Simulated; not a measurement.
CsTl₂H₃

```cif
data_structure
_symmetry_space_group_name_H-M 'P 1'
_symmetry_Int_Tables_number 1
_cell_length_a 13.7866
_cell_length_b 4.0737
_cell_length_c 11.2063
_cell_angle_alpha 90.001
_cell_angle_beta 120.228
_cell_angle_gamma 89.999
_cell_volume 543.79
loop_
_atom_site_label
_atom_site_type_symbol
_atom_site_fract_x
_atom_site_fract_y
_atom_site_fract_z
_atom_site_occupancy
Cs1 Cs 0.25002 0.75131 0.00000 1
Cs2 Cs 0.75002 0.25131 0.00000 1
Tl1 Tl 0.92207 0.67225 0.33612 1
Tl2 Tl 0.42207 0.17225 0.33612 1
Tl3 Tl 0.07796 0.67227 0.16387 1
Tl4 Tl 0.57796 0.17227 0.16387 1
H1 H 0.50002 0.85709 0.25000 1
H2 H 0.00002 0.35709 0.25000 1
H3 H 0.57665 0.79825 0.01493 1
H4 H 0.07665 0.29825 0.01493 1
H5 H 0.42338 0.79823 0.48505 1
H6 H 0.92338 0.29823 0.48505 1
Cs3 Cs 0.75002 0.75134 0.50000 1
Cs4 Cs 0.25002 0.25134 0.50000 1
Tl5 Tl 0.42207 0.83038 0.83612 1
Tl6 Tl 0.92207 0.33038 0.83612 1
Tl7 Tl 0.57796 0.83039 0.66387 1
Tl8 Tl 0.07796 0.33039 0.66387 1
H7 H 0.00001 0.64556 0.74999 1
H8 H 0.50001 0.14556 0.74999 1
H9 H 0.07665 0.70441 0.51494 1
H10 H 0.57665 0.20441 0.51494 1
H11 H 0.92337 0.70440 0.98505 1
H12 H 0.42337 0.20440 0.98505 1
```

Space group C2/c (the run itself found P1); a cell that goes back to a database of computed crystals (as listed there, or changed since), not necessarily the ambient phase; started from the NaPr2Se3-71 prototype, which need not be the ambient phase; changed on purpose from its base cell (shaken).

The calculation used an electronic-structure code, DFT, PBEsol, plane waves, PAW.

Q: Predict the valence pseudo-density and electron localisation function between the atoms.

A: Tl–H (2.19 Å): ρ is about 0.5 e/Å³ halfway; the ELF climbs to about 1 towards the hydrogen.

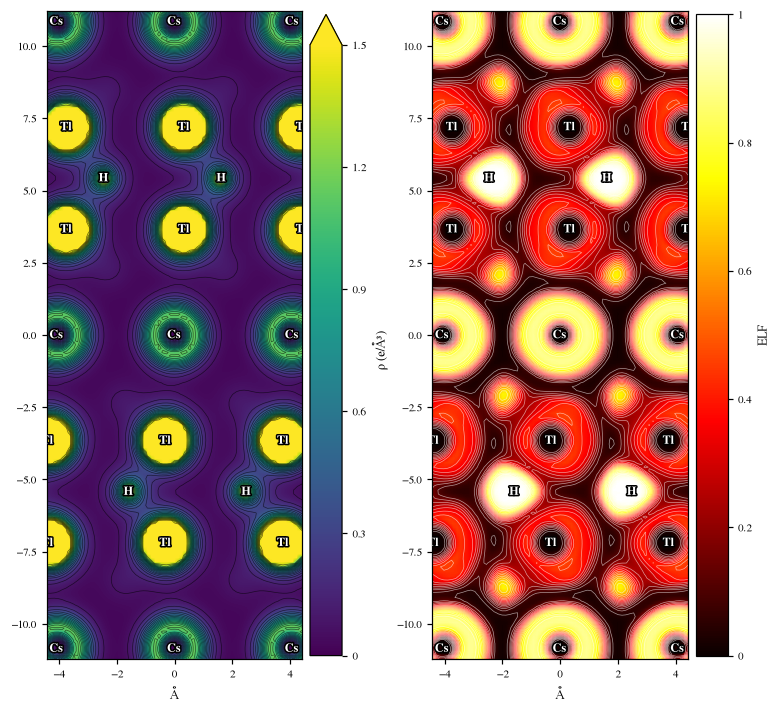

Computed valence pseudo-density and electron localisation function on the (101) plane of the conventional cell, in this order. 

The density is the valence pseudo-density of a PAW calculation; it isn't the true density close to the nuclei.

Timing: the PBEsol relaxation behind this (12 atoms in its input) took 14 min of wall time on one NVIDIA H100 GPU, with 2 threads of AMD EPYC 7R13 (Zen 3). The host was shared, and the program was a development build.
